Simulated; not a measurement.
**Molecular dynamics, with input and output: BNH3F3 (part 1 of 3)**

BNH3F3, computed with RKS PBE-D4/cc-pVDZ.

It belongs to a series of runs on one base structure; here: dynamics from the highest image of the converged band. Figures and captions count atoms from 1; the log counts them from 0 in places.

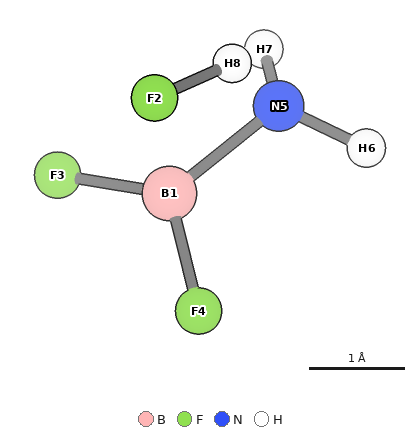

Figure 1. The structure as given in the input (ball-and-stick view, seen at an oblique angle; atoms are numbered from 1 in the order of the input). Bond lengths as drawn: B–F 1.35 Å, B–N 1.52 Å, F–H 1.08 Å and H–N 1.03 Å.

Input file
```yaml
crystal:
  periodic: [false, false, false]
  atoms:
    - { symbol: B, position_ang: [0.035531, -0.426828, -0.028166] }
    - { symbol: F, position_ang: [-0.298037, 0.279608, 1.626566] }
    - { symbol: F, position_ang: [1.187205, 0.172982, -0.410766] }
    - { symbol: F, position_ang: [-1.098894, -0.179818, -0.723805] }
    - { symbol: "N", position_ang: [0.141534, -1.757456, 0.688571] }
    - { symbol: H, position_ang: [-0.567605, -2.453929, 0.437096] }
    - { symbol: H, position_ang: [1.075156, -2.181561, 0.684086] }
    - { symbol: H, position_ang: [-0.151291, -0.792499, 1.694417] }
basis:
  gaussian: { orbitals: cc-pVDZ }
hamiltonian:
  xc: pbe
  dispersion: d4
md:
  timestep: 0.5
  n_steps: 200
  ensemble: nve
  temperature: 300.0
  initial_velocities: maxwell_boltzmann
  seed: 11402
```

Launch command:
```bash
dft run input.yaml --threads 2 --pin off --max-ram 3072MiB --backend cpu --events-out ev --progress --plain --runs-dir out
```

Log
```
Engine: dft, x86_64-unknown-linux-gnu
Functional definition: PBE
  parameter kappa = 0.804
  parameter beta = 0.06672455060314922
  exchange = pbe_x(kappa = kappa, mu = beta*pi^2/3)
  correlation = pbe_c(beta = beta)
934 factors; their error is unknown
mean field evaluation 1: about -10352.9779 eV, gradient 6.3e1 eV
mean field evaluation 2: about -10342.0839 eV, gradient 9.6e1 eV
mean field evaluation 4: about -10359.8123 eV, gradient 5.7e0 eV
mean field evaluation 8: about -10359.8079 eV, gradient 6.4e-2 eV
mean field evaluation 16: about -10359.8079 eV, gradient 3.2e-5 eV
mean field -10359.80787239 eV, -380.7159171802 hartree, gradient 3.2e-5 eV, S^2 0.000000; 0 other end points of the search recorded, 0 dependent functions left out
the calculation of the forces begins
reference -10359.80790131 eV, -380.7159182433 hartree; 21, 21 occupied and 64, 64 virtual orbitals, 934 factors
md step     0: t =     0.00 fs  T =   300.0 K  F+E_penalty+E_count = -10359.91346337 eV  E_kin = 0.232668 eV  conserved = -10359.68079537 eV  (25 SCF iters)
these checks for a lower state are left out or cut short: starts, cluster_reference, orbital_swaps, neighbouring_geometries, increment
934 factors; their error is unknown
mean field -10359.80553032 eV, -380.7158311107 hartree, gradient 1.1e-5 eV, S^2 0.000000; 0 other end points of the search recorded, 0 dependent functions left out
the calculation of the forces begins
reference -10359.80555925 eV, -380.7158321741 hartree; 21, 21 occupied and 64, 64 virtual orbitals, 934 factors
md step     1: t =     0.50 fs  T =   297.0 K  F+E_penalty+E_count = -10359.91110509 eV  E_kin = 0.230319 eV  conserved = -10359.68078563 eV  (30 SCF iters, 3 dispersion substeps)
[... from here on the SCF iterations and repeated set-up lines of each step are left out, up to the last step ...]
md step     2: t =     1.00 fs  T =   289.0 K  F+E_penalty+E_count = -10359.90490588 eV  E_kin = 0.224162 eV  conserved = -10359.68074340 eV  (29 SCF iters, 3 dispersion substeps)
md step     3: t =     1.50 fs  T =   277.1 K  F+E_penalty+E_count = -10359.89556792 eV  E_kin = 0.214894 eV  conserved = -10359.68067417 eV  (30 SCF iters, 3 dispersion substeps)
md step     4: t =     2.00 fs  T =   262.5 K  F+E_penalty+E_count = -10359.88421252 eV  E_kin = 0.203623 eV  conserved = -10359.68058962 eV  (29 SCF iters, 3 dispersion substeps)
md step     5: t =     2.50 fs  T =   247.2 K  F+E_penalty+E_count = -10359.87219397 eV  E_kin = 0.191689 eV  conserved = -10359.68050509 eV  (29 SCF iters, 3 dispersion substeps)
md step     6: t =     3.00 fs  T =   232.6 K  F+E_penalty+E_count = -10359.86085725 eV  E_kin = 0.180421 eV  conserved = -10359.68043605 eV  (29 SCF iters, 3 dispersion substeps)
md step     7: t =     3.50 fs  T =   220.4 K  F+E_penalty+E_count = -10359.85129672 eV  E_kin = 0.170903 eV  conserved = -10359.68039378 eV  (28 SCF iters, 3 dispersion substeps)
md step     8: t =     4.00 fs  T =   211.2 K  F+E_penalty+E_count = -10359.84418143 eV  E_kin = 0.163799 eV  conserved = -10359.68038207 eV  (30 SCF iters, 3 dispersion substeps)
md step     9: t =     4.50 fs  T =   205.4 K  F+E_penalty+E_count = -10359.83969679 eV  E_kin = 0.159301 eV  conserved = -10359.68039604 eV  (28 SCF iters, 3 dispersion substeps)
md step    10: t =     5.00 fs  T =   202.7 K  F+E_penalty+E_count = -10359.83761553 eV  E_kin = 0.157191 eV  conserved = -10359.68042484 eV  (28 SCF iters, 3 dispersion substeps)
md step    11: t =     5.50 fs  T =   202.4 K  F+E_penalty+E_count = -10359.83746174 eV  E_kin = 0.157006 eV  conserved = -10359.68045591 eV  (29 SCF iters, 3 dispersion substeps)
md step    12: t =     6.00 fs  T =   204.0 K  F+E_penalty+E_count = -10359.83870221 eV  E_kin = 0.158223 eV  conserved = -10359.68047938 eV  (28 SCF iters, 3 dispersion substeps)
md step    13: t =     6.50 fs  T =   206.8 K  F+E_penalty+E_count = -10359.84089758 eV  E_kin = 0.160407 eV  conserved = -10359.68049041 eV  (28 SCF iters, 3 dispersion substeps)
md step    14: t =     7.00 fs  T =   210.5 K  F+E_penalty+E_count = -10359.84377815 eV  E_kin = 0.163288 eV  conserved = -10359.68048975 eV  (29 SCF iters, 3 dispersion substeps)
md step    15: t =     7.50 fs  T =   215.0 K  F+E_penalty+E_count = -10359.84724543 eV  E_kin = 0.166766 eV  conserved = -10359.68047977 eV  (29 SCF iters, 3 dispersion substeps)
md step    16: t =     8.00 fs  T =   220.3 K  F+E_penalty+E_count = -10359.85134109 eV  E_kin = 0.170878 eV  conserved = -10359.68046262 eV  (30 SCF iters, 3 dispersion substeps)
md step    17: t =     8.50 fs  T =   226.7 K  F+E_penalty+E_count = -10359.85622100 eV  E_kin = 0.175783 eV  conserved = -10359.68043840 eV  (27 SCF iters, 3 dispersion substeps)
md step    18: t =     9.00 fs  T =   234.4 K  F+E_penalty+E_count = -10359.86216034 eV  E_kin = 0.181755 eV  conserved = -10359.68040559 eV  (30 SCF iters, 3 dispersion substeps)
md step    19: t =     9.50 fs  T =   244.0 K  F+E_penalty+E_count = -10359.86958524 eV  E_kin = 0.189224 eV  conserved = -10359.68036152 eV  (30 SCF iters, 3 dispersion substeps)
md step    20: t =    10.00 fs  T =   256.3 K  F+E_penalty+E_count = -10359.87911105 eV  E_kin = 0.198805 eV  conserved = -10359.68030609 eV  (30 SCF iters, 3 dispersion substeps)
md step    21: t =    10.50 fs  T =   272.5 K  F+E_penalty+E_count = -10359.89155002 eV  E_kin = 0.211307 eV  conserved = -10359.68024280 eV  (29 SCF iters, 3 dispersion substeps)
md step    22: t =    11.00 fs  T =   293.6 K  F+E_penalty+E_count = -10359.90786457 eV  E_kin = 0.227685 eV  conserved = -10359.68018002 eV  (30 SCF iters, 3 dispersion substeps)
md step    23: t =    11.50 fs  T =   320.9 K  F+E_penalty+E_count = -10359.92904735 eV  E_kin = 0.248915 eV  conserved = -10359.68013200 eV  (29 SCF iters, 3 dispersion substeps)
md step    24: t =    12.00 fs  T =   355.6 K  F+E_penalty+E_count = -10359.95591792 eV  E_kin = 0.275798 eV  conserved = -10359.68011948 eV  (30 SCF iters, 3 dispersion substeps)
md step    25: t =    12.50 fs  T =   398.0 K  F+E_penalty+E_count = -10359.98882890 eV  E_kin = 0.308658 eV  conserved = -10359.68017096 eV  (30 SCF iters, 3 dispersion substeps)
md step    26: t =    13.00 fs  T =   447.4 K  F+E_penalty+E_count = -10360.02727533 eV  E_kin = 0.346954 eV  conserved = -10359.68032158 eV  (30 SCF iters, 3 dispersion substeps)
md step    27: t =    13.50 fs  T =   501.3 K  F+E_penalty+E_count = -10360.06943216 eV  E_kin = 0.388826 eV  conserved = -10359.68060629 eV  (31 SCF iters, 3 dispersion substeps)
md step    28: t =    14.00 fs  T =   555.3 K  F+E_penalty+E_count = -10360.11174199 eV  E_kin = 0.430707 eV  conserved = -10359.68103542 eV  (31 SCF iters, 3 dispersion substeps)
md step    29: t =    14.50 fs  T =   602.6 K  F+E_penalty+E_count = -10360.14891644 eV  E_kin = 0.467370 eV  conserved = -10359.68154614 eV  (30 SCF iters, 3 dispersion substeps)
md step    30: t =    15.00 fs  T =   635.8 K  F+E_penalty+E_count = -10360.17505018 eV  E_kin = 0.493111 eV  conserved = -10359.68193912 eV  (30 SCF iters, 3 dispersion substeps)
md step    31: t =    15.50 fs  T =   650.8 K  F+E_penalty+E_count = -10360.18663717 eV  E_kin = 0.504758 eV  conserved = -10359.68187949 eV  (31 SCF iters, 3 dispersion substeps)
md step    32: t =    16.00 fs  T =   652.6 K  F+E_penalty+E_count = -10360.18721010 eV  E_kin = 0.506107 eV  conserved = -10359.68110283 eV  (31 SCF iters, 3 dispersion substeps)
md step    33: t =    16.50 fs  T =   658.3 K  F+E_penalty+E_count = -10360.19042157 eV  E_kin = 0.510587 eV  conserved = -10359.67983424 eV  (30 SCF iters, 3 dispersion substeps)
md step    34: t =    17.00 fs  T =   692.4 K  F+E_penalty+E_count = -10360.21592396 eV  E_kin = 0.536969 eV  conserved = -10359.67895465 eV  (28 SCF iters, 3 dispersion substeps)
md step    35: t =    17.50 fs  T =   770.1 K  F+E_penalty+E_count = -10360.27656359 eV  E_kin = 0.597234 eV  conserved = -10359.67932982 eV  (28 SCF iters, 3 dispersion substeps)
md step    36: t =    18.00 fs  T =   884.2 K  F+E_penalty+E_count = -10360.36655828 eV  E_kin = 0.685723 eV  conserved = -10359.68083529 eV  (28 SCF iters, 3 dispersion substeps)
md step    37: t =    18.50 fs  T =  1007.1 K  F+E_penalty+E_count = -10360.46353704 eV  E_kin = 0.781095 eV  conserved = -10359.68244171 eV  (28 SCF iters, 3 dispersion substeps)
md step    38: t =    19.00 fs  T =  1108.7 K  F+E_penalty+E_count = -10360.54316000 eV  E_kin = 0.859902 eV  conserved = -10359.68325791 eV  (28 SCF iters, 3 dispersion substeps)
md step    39: t =    19.50 fs  T =  1172.3 K  F+E_penalty+E_count = -10360.59228813 eV  E_kin = 0.909155 eV  conserved = -10359.68313326 eV  (28 SCF iters, 3 dispersion substeps)
md step    40: t =    20.00 fs  T =  1198.5 K  F+E_penalty+E_count = -10360.61189548 eV  E_kin = 0.929473 eV  conserved = -10359.68242232 eV  (28 SCF iters, 3 dispersion substeps)
md step    41: t =    20.50 fs  T =  1200.1 K  F+E_penalty+E_count = -10360.61232473 eV  E_kin = 0.930778 eV  conserved = -10359.68154711 eV  (29 SCF iters, 3 dispersion substeps)
md step    42: t =    21.00 fs  T =  1194.3 K  F+E_penalty+E_count = -10360.60702279 eV  E_kin = 0.926237 eV  conserved = -10359.68078546 eV  (28 SCF iters, 3 dispersion substeps)
md step    43: t =    21.50 fs  T =  1196.4 K  F+E_penalty+E_count = -10360.60811124 eV  E_kin = 0.927844 eV  conserved = -10359.68026712 eV  (28 SCF iters, 3 dispersion substeps)
md step    44: t =    22.00 fs  T =  1217.3 K  F+E_penalty+E_count = -10360.62412398 eV  E_kin = 0.944086 eV  conserved = -10359.68003811 eV  (28 SCF iters, 3 dispersion substeps)
md step    45: t =    22.50 fs  T =  1262.3 K  F+E_penalty+E_count = -10360.65908565 eV  E_kin = 0.978971 eV  conserved = -10359.68011445 eV  (27 SCF iters, 3 dispersion substeps)
md step    46: t =    23.00 fs  T =  1330.2 K  F+E_penalty+E_count = -10360.71213803 eV  E_kin = 1.031625 eV  conserved = -10359.68051253 eV  (28 SCF iters, 3 dispersion substeps)
md step    47: t =    23.50 fs  T =  1413.2 K  F+E_penalty+E_count = -10360.77728222 eV  E_kin = 1.096035 eV  conserved = -10359.68124691 eV  (28 SCF iters, 3 dispersion substeps)
md step    48: t =    24.00 fs  T =  1496.9 K  F+E_penalty+E_count = -10360.84326679 eV  E_kin = 1.160967 eV  conserved = -10359.68229964 eV  (28 SCF iters, 3 dispersion substeps)
md step    49: t =    24.50 fs  T =  1561.0 K  F+E_penalty+E_count = -10360.89416859 eV  E_kin = 1.210634 eV  conserved = -10359.68353480 eV  (28 SCF iters, 3 dispersion substeps)
md step    50: t =    25.00 fs  T =  1582.5 K  F+E_penalty+E_count = -10360.91189276 eV  E_kin = 1.227303 eV  conserved = -10359.68459017 eV  (27 SCF iters, 3 dispersion substeps)
md step    51: t =    25.50 fs  T =  1543.7 K  F+E_penalty+E_count = -10360.88207268 eV  E_kin = 1.197227 eV  conserved = -10359.68484540 eV  (27 SCF iters, 3 dispersion substeps)
md step    52: t =    26.00 fs  T =  1443.6 K  F+E_penalty+E_count = -10360.80335073 eV  E_kin = 1.119625 eV  conserved = -10359.68372600 eV  (27 SCF iters, 3 dispersion substeps)
md step    53: t =    26.50 fs  T =  1306.9 K  F+E_penalty+E_count = -10360.69500470 eV  E_kin = 1.013555 eV  conserved = -10359.68145015 eV  (27 SCF iters, 3 dispersion substeps)
md step    54: t =    27.00 fs  T =  1177.1 K  F+E_penalty+E_count = -10360.59237824 eV  E_kin = 0.912913 eV  conserved = -10359.67946494 eV  (27 SCF iters, 3 dispersion substeps)
md step    55: t =    27.50 fs  T =  1090.9 K  F+E_penalty+E_count = -10360.52540998 eV  E_kin = 0.846075 eV  conserved = -10359.67933480 eV  (27 SCF iters, 3 dispersion substeps)
md step    56: t =    28.00 fs  T =  1051.8 K  F+E_penalty+E_count = -10360.49664276 eV  E_kin = 0.815708 eV  conserved = -10359.68093505 eV  (27 SCF iters, 3 dispersion substeps)
md step    57: t =    28.50 fs  T =  1031.8 K  F+E_penalty+E_count = -10360.48285259 eV  E_kin = 0.800207 eV  conserved = -10359.68264530 eV  (26 SCF iters, 3 dispersion substeps)
md step    58: t =    29.00 fs  T =   998.8 K  F+E_penalty+E_count = -10360.45781899 eV  E_kin = 0.774600 eV  conserved = -10359.68321931 eV  (27 SCF iters, 3 dispersion substeps)
md step    59: t =    29.50 fs  T =   939.2 K  F+E_penalty+E_count = -10360.41108078 eV  E_kin = 0.728445 eV  conserved = -10359.68263613 eV  (27 SCF iters, 3 dispersion substeps)
md step    60: t =    30.00 fs  T =   861.5 K  F+E_penalty+E_count = -10360.34963884 eV  E_kin = 0.668116 eV  conserved = -10359.68152334 eV  (27 SCF iters, 3 dispersion substeps)
md step    61: t =    30.50 fs  T =   785.2 K  F+E_penalty+E_count = -10360.28939805 eV  E_kin = 0.608942 eV  conserved = -10359.68045586 eV  (27 SCF iters, 3 dispersion substeps)
md step    62: t =    31.00 fs  T =   730.7 K  F+E_penalty+E_count = -10360.24644939 eV  E_kin = 0.566726 eV  conserved = -10359.67972368 eV  (27 SCF iters, 3 dispersion substeps)
md step    63: t =    31.50 fs  T =   712.8 K  F+E_penalty+E_count = -10360.23222683 eV  E_kin = 0.552831 eV  conserved = -10359.67939562 eV  (27 SCF iters, 3 dispersion substeps)
md step    64: t =    32.00 fs  T =   738.3 K  F+E_penalty+E_count = -10360.25202119 eV  E_kin = 0.572580 eV  conserved = -10359.67944154 eV  (27 SCF iters, 3 dispersion substeps)
md step    65: t =    32.50 fs  T =   806.3 K  F+E_penalty+E_count = -10360.30516125 eV  E_kin = 0.625345 eV  conserved = -10359.67981624 eV  (27 SCF iters, 3 dispersion substeps)
md step    66: t =    33.00 fs  T =   909.1 K  F+E_penalty+E_count = -10360.38559281 eV  E_kin = 0.705098 eV  conserved = -10359.68049502 eV  (27 SCF iters, 3 dispersion substeps)
md step    67: t =    33.50 fs  T =  1032.6 K  F+E_penalty+E_count = -10360.48230320 eV  E_kin = 0.800836 eV  conserved = -10359.68146674 eV  (27 SCF iters, 3 dispersion substeps)
md step    68: t =    34.00 fs  T =  1156.6 K  F+E_penalty+E_count = -10360.57971789 eV  E_kin = 0.897039 eV  conserved = -10359.68267847 eV  (27 SCF iters, 3 dispersion substeps)
md step    69: t =    34.50 fs  T =  1257.1 K  F+E_penalty+E_count = -10360.65891302 eV  E_kin = 0.974981 eV  conserved = -10359.68393245 eV  (27 SCF iters, 3 dispersion substeps)
md step    70: t =    35.00 fs  T =  1310.5 K  F+E_penalty+E_count = -10360.70114538 eV  E_kin = 1.016368 eV  conserved = -10359.68477697 eV  (27 SCF iters, 3 dispersion substeps)
md step    71: t =    35.50 fs  T =  1302.9 K  F+E_penalty+E_count = -10360.69502650 eV  E_kin = 1.010458 eV  conserved = -10359.68456817 eV  (27 SCF iters, 3 dispersion substeps)
md step    72: t =    36.00 fs  T =  1241.5 K  F+E_penalty+E_count = -10360.64583372 eV  E_kin = 0.962873 eV  conserved = -10359.68296042 eV  (27 SCF iters, 3 dispersion substeps)
md step    73: t =    36.50 fs  T =  1158.8 K  F+E_penalty+E_count = -10360.57938200 eV  E_kin = 0.898710 eV  conserved = -10359.68067232 eV  (27 SCF iters, 3 dispersion substeps)
md step    74: t =    37.00 fs  T =  1097.1 K  F+E_penalty+E_count = -10360.53028067 eV  E_kin = 0.850890 eV  conserved = -10359.67939066 eV  (27 SCF iters, 3 dispersion substeps)
md step    75: t =    37.50 fs  T =  1079.7 K  F+E_penalty+E_count = -10360.51750015 eV  E_kin = 0.837381 eV  conserved = -10359.68011866 eV  (27 SCF iters, 3 dispersion substeps)
md step    76: t =    38.00 fs  T =  1093.8 K  F+E_penalty+E_count = -10360.53030923 eV  E_kin = 0.848341 eV  conserved = -10359.68196806 eV  (26 SCF iters, 3 dispersion substeps)
md step    77: t =    38.50 fs  T =  1105.3 K  F+E_penalty+E_count = -10360.54056478 eV  E_kin = 0.857255 eV  conserved = -10359.68331003 eV  (27 SCF iters, 3 dispersion substeps)
md step    78: t =    39.00 fs  T =  1086.6 K  F+E_penalty+E_count = -10360.52618895 eV  E_kin = 0.842751 eV  conserved = -10359.68343803 eV  (27 SCF iters, 3 dispersion substeps)
md step    79: t =    39.50 fs  T =  1031.5 K  F+E_penalty+E_count = -10360.48270498 eV  E_kin = 0.800022 eV  conserved = -10359.68268252 eV  (27 SCF iters, 3 dispersion substeps)
md step    80: t =    40.00 fs  T =   951.5 K  F+E_penalty+E_count = -10360.41962169 eV  E_kin = 0.737975 eV  conserved = -10359.68164705 eV  (27 SCF iters, 3 dispersion substeps)
md step    81: t =    40.50 fs  T =   865.3 K  F+E_penalty+E_count = -10360.35179718 eV  E_kin = 0.671077 eV  conserved = -10359.68071981 eV  (27 SCF iters, 3 dispersion substeps)
md step    82: t =    41.00 fs  T =   790.7 K  F+E_penalty+E_count = -10360.29326859 eV  E_kin = 0.613231 eV  conserved = -10359.68003760 eV  (27 SCF iters, 3 dispersion substeps)
md step    83: t =    41.50 fs  T =   741.5 K  F+E_penalty+E_count = -10360.25469241 eV  E_kin = 0.575077 eV  conserved = -10359.67961568 eV  (27 SCF iters, 3 dispersion substeps)
md step    84: t =    42.00 fs  T =   726.3 K  F+E_penalty+E_count = -10360.24274868 eV  E_kin = 0.563295 eV  conserved = -10359.67945371 eV  (28 SCF iters, 3 dispersion substeps)
md step    85: t =    42.50 fs  T =   748.3 K  F+E_penalty+E_count = -10360.25995741 eV  E_kin = 0.580380 eV  conserved = -10359.67957697 eV  (28 SCF iters, 3 dispersion substeps)
md step    86: t =    43.00 fs  T =   804.9 K  F+E_penalty+E_count = -10360.30425819 eV  E_kin = 0.624231 eV  conserved = -10359.68002746 eV  (27 SCF iters, 3 dispersion substeps)
md step    87: t =    43.50 fs  T =   886.6 K  F+E_penalty+E_count = -10360.36846589 eV  E_kin = 0.687644 eV  conserved = -10359.68082214 eV  (28 SCF iters, 3 dispersion substeps)
```

The PBE-D4/cc-pVDZ dynamics run behind this (8 atoms in its input) needed 89 s (wall time) on 2 threads of AMD EPYC 9R45 (Zen 5), with a peak memory of 0.13 GiB. The host was shared with other jobs. The program was a development build.
